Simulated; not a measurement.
Run report: ZrPt, single-point calculation

The run: single-point calculation of ZrPt (2 atoms in the cell). Method and program: DFT PBEsol, scalar-relativistic, plane waves, PAW, no spin polarisation.

It belongs to a series of runs on one base structure; here: volume 18.180 Å³/atom. Figures and captions count atoms from 1; the log counts them from 0 in places.

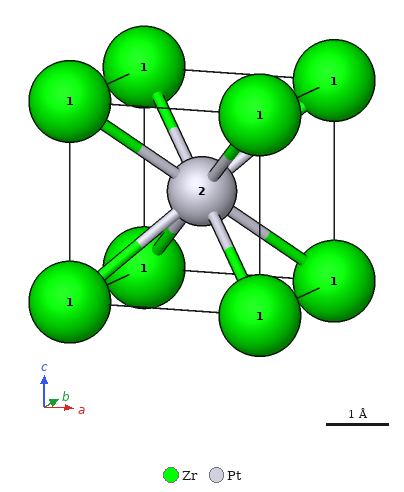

Figure 1. The structure (ball-and-stick view of the cell of the calculation, seen slightly off an axis; atoms are numbered from 1 in the order of the input). Near neighbours in the crystal (not all of them lie inside the picture): Zr has 8 Pt at 2.87 Å; Pt has 8 Zr at 2.87 Å.

Summary

```tsv
quantity	value
outcome	converged
space group (tolerance 0.01 Å)	Pm-3m (221)
electrons treated	30
free energy	−16514.2910 eV
Fermi energy	19.022 eV
gap on the k-point mesh	none (metallic)
pressure	0.24 GPa
largest force (length of the vector)	under 0.001 eV/Å
hardware	8 threads of Intel Xeon @ 2.90GHz (Ice Lake), 32 GiB of memory available, shared host
wall time	0.53 s (CPU time 2.1 s)
peak memory	0.43 GiB
```

Remarks

Spin–orbit coupling is left out, which matters for Pt.

Input file
```yaml
crystal:
  lattice:
    - [3.3128935503, 0.0, 0.0]
    - [0.0, 3.3128935503, 0.0]
    - [0.0, 0.0, 3.3128935503]
  atoms:
    - { symbol: Zr, position: [0.0, 0.0, 0.0] }
    - { symbol: Pt, position: [0.5, 0.5, 0.5] }
basis:
  ecutwfc: 420
  ecutrho_ratio: 4
kpoints:
  mp_grid: { grid: [10, 10, 10] }
hamiltonian:
  xc: pbesol
scf:
  occupations: { method: gaussian, width: 0.05 }
output:
  forces: true
  stress: true
  eigenvalues: true
```

Command:
```bash
dft run input.yaml --threads 8 --pin off --max-ram 15360MiB --backend cpu --events-out ev --progress --plain --runs-dir out
```

Log
```
Engine: dft, x86_64-unknown-linux-gnu
Pseudopotentials: kind: paw
Pseudopotential: Zr, paw, valence charge 12, recommended cutoff 420 eV (normal), Zr.paw
Pseudopotential: Pt, paw, valence charge 18, recommended cutoff 420 eV (normal), Pt.paw
Functional definition: PBEsol
  exchange = pbesol_x
  correlation = pbesol_c
Crystal: 2 atoms, lattice volume = 36.360 Å³
Basis set: ecut = 420 eV, 739 PW (Γ), exchange–correlation on 48×48×48 points (8 copies of the dense FFT grid, shifted against one another)
Bands: 19, of which v1, the nominal top of the filled ones, is band 15 counted from 1 (14 counted from 0)
Symmetry: 48 space group operations
Space group: Pm-3m (ITA 221), of the structure as read, at distance tolerance 3.3e-5 Å
k-points: 56 of 1000
Non-local potential: Zr, projectors of the file, l = 0: 3, l = 1: 2, l = 2: 2, l = 3: 2
Non-local potential: Pt, projectors of the file, l = 0: 3, l = 1: 2, l = 2: 2, l = 3: 1
PAW form: soft (Blöchl's): semilocal exchange-correlation on the pseudo side does not see the compensation charge
PAW frozen core: Zr, regenerated for the run's functional, and the local potential with it (the file was generated under x = pbe(κ = 0.804, μ = 0.2195149727645171), c = pbe(β = 0.06672455060314922))
PAW frozen core: Pt, regenerated for the run's functional, and the local potential with it (the file was generated under x = pbe(κ = 0.804, μ = 0.2195149727645171), c = pbe(β = 0.06672455060314922))
PAW one-centre angular grid: Zr, 590 points (default); XC on 64 Gauss nodes
PAW one-centre angular grid: Pt, 590 points (default); XC on 64 Gauss nodes
Initial density: superposition of atomic densities (neutral atoms: chi_scale 0, normalization atom), corrected by the library's trained network
Initial wavefunctions: pseudopotential atomic-orbital guess
Functional: x = pbesol(κ = 0.804, μ = 0.12345679012345678), c = pbesol(β = 0.046)
SCF iter   1: F=—  HF=-16514.292931 eV  |F-HF|=—  |Δ(HF+E_count)|=         —  Δρ=4.95e-3  dr2=7.88e-3  ethr=1.77e-3  ⟨swp⟩=4.4  Hψ=4264  notcnv=0
preconditioner: auto → none  [insulator: Δε(μ)=0.058 eV  Ē_g=12.803 eV  σ=0.050 eV  W_gap=0.54  n_scr=6 (ndim 8)  ℏωp=27.5 eV  f_vac=0.000  D(μ)=1.34/eV (n_scr^D=6)  ε∞_Penn≈5.6]
SCF iter   2: F=—  HF=-16514.291156 eV  |F-HF|=—  |Δ(HF+E_count)|=   1.78e-3  Δρ=1.87e-3  dr2=6.23e-4  ethr=2.63e-5  ⟨swp⟩=2.1  Hψ=2132  notcnv=0  defer=14
SCF iter   3: F=—  HF=-16514.291024 eV  |F-HF|=—  |Δ(HF+E_count)|=   1.31e-4  Δρ=5.95e-4  dr2=4.45e-5  ethr=2.08e-6  ⟨swp⟩=2.0  Hψ=1310  notcnv=0  defer=14
SCF iter   4: F=—  HF=-16514.291015 eV  |F-HF|=—  |Δ(HF+E_count)|=   8.99e-6  Δρ=6.12e-5  dr2=4.36e-7  ethr=1.48e-7  ⟨swp⟩=2.3  Hψ=1622  notcnv=0  defer=14
iter 5 did not close the SCF: its close was put off for the readings that it lacked (scf_convergence_deferred on its scf_iter line)
SCF iter   5: F=-16514.291015 eV  HF=-16514.291015 eV  |F-HF|=3.31e-9  |Δ(HF+E_count)|=   1.73e-7  Δρ=7.63e-6  dr2=7.61e-9  ethr=1.45e-9  ⟨swp⟩=1.6  Hψ=1368  notcnv=0  defer=14
SCF iter   6: F=-16514.291015 eV  HF=-16514.291015 eV  |F-HF|=1.09e-11  |Δ(HF+E_count)|=   3.76e-9  Δρ=3.32e-7  dr2=2.35e-11  ethr=2.54e-11  ⟨swp⟩=2.3  Hψ=3476  notcnv=0
SCF 1 converged in 6 iterations: F = -16514.291015 eV  dr2 = 2.35e-11
  greatest PAW one-centre occupation: 1.000 electrons in one spin orbital (limit 2), on the Pt atom at site 1 (counted from 0), in its partial waves of l = 0
SCF converged after 6 iterations
Free energy (F): -16514.291015 eV
Harris-Foulkes:  -16514.291015 eV  (|F-HF|=1.09e-11)
Internal energy: -16514.289414 eV  (E = F + TS)
E sigma→0 (E₀):  -16514.290215 eV
Entropy (-TS):   -0.001601 eV (-0.801 meV/atom)
Fermi energy:    19.022404 eV
--- Per-component energies (eV) ---
  E_band       = -258.263270
  E_kinetic    = 973.408946
  E_local      = -2340.652346  (includes V_loc(G=0)·N_el)
  E_nonlocal   = 282.813422
  E_hartree    = 847.524762
  E_xc         = -422.523717
  E_vxc        = -494.973805  (∫ρ·V_xc dr)
  E_paw        = -12216.620428  (= ΣΔE_a)
  E_vpaw       = -373.909117  (= ΣTr[D̂ρ^β])
  E_aug_tail   = 0.000205  (compensation charges beyond the density's cutoff)
  E_ewald      = -3638.692961
  E_core_change = 0.452702  (= ΣΔE_core)
  E_smearing   = -0.001601  (= −TS)
  E_closure    = 0.000000  (closes the sum)
  Σ components = -16514.291015   (vs F -16514.291015, Δ=0.00e0)
--- Forces (eV/Å), atoms counted from 1 ---
  atom   1  Zr    -0.00000000    -0.00000000    -0.00000000
  atom   2  Pt     0.00000000    -0.00000000    -0.00000000
  max |Σ_I F_I| component: 8.11e-29 eV/Å
--- Stress (GPa, compression-positive) ---
        0.241559       0.000000       0.000000
       -0.000000       0.241559       0.000000
        0.000000       0.000000       0.241559
  P = ⅓ Tr σ = 0.2416 GPa (2.416 kbar)
--- Band table (eV; the first three rows and the last of 56) ---
  k-point 0: bands = ["-79.7910", "-33.9616", "-33.9616", "-33.9616", "-30.2335", "-8.1093", "-8.1093", "-8.1093", "10.6933", "13.3004", "13.3004", "15.7804", "15.7804", "15.7804", "19.8865", "19.8865", "23.0306", "23.0306", "23.0306"]
  k-point 1: bands = ["-79.7909", "-33.9653", "-33.9613", "-33.9613", "-30.2292", "-8.1524", "-8.1073", "-8.1073", "10.8933", "13.3803", "13.4396", "15.7584", "15.7584", "15.8218", "19.6984", "19.9490", "22.3707", "22.3707", "22.9239"]
  k-point 2: bands = ["-79.7907", "-33.9752", "-33.9606", "-33.9606", "-30.2180", "-8.2635", "-8.1020", "-8.1020", "11.4643", "13.6089", "13.8153", "15.7069", "15.7069", "15.9346", "19.1985", "19.9978", "21.2860", "21.2860", "22.6447"]
  k-point 55: bands = ["-79.7890", "-33.9875", "-33.9875", "-33.9875", "-30.1360", "-8.4376", "-8.4376", "-8.4376", "14.7820", "14.7820", "14.7820", "16.4873", "16.4873", "16.4873", "17.2483", "17.2483", "21.0978", "23.5728", "23.5728"]
```

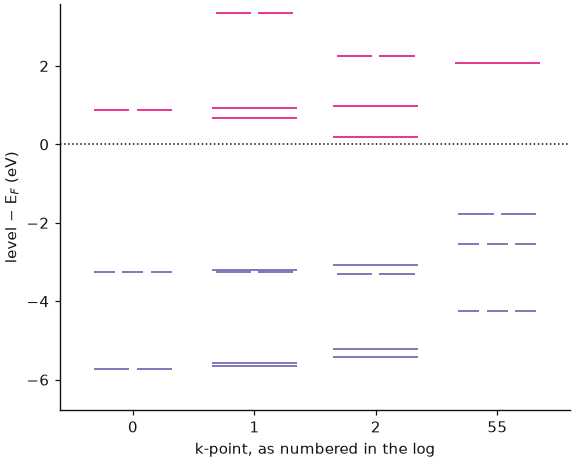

Figure 2. Kohn–Sham levels near the Fermi level (dotted) at the few k-points that the log prints; levels within 0.02 eV of each other stand side by side. The system is metallic on the full mesh.
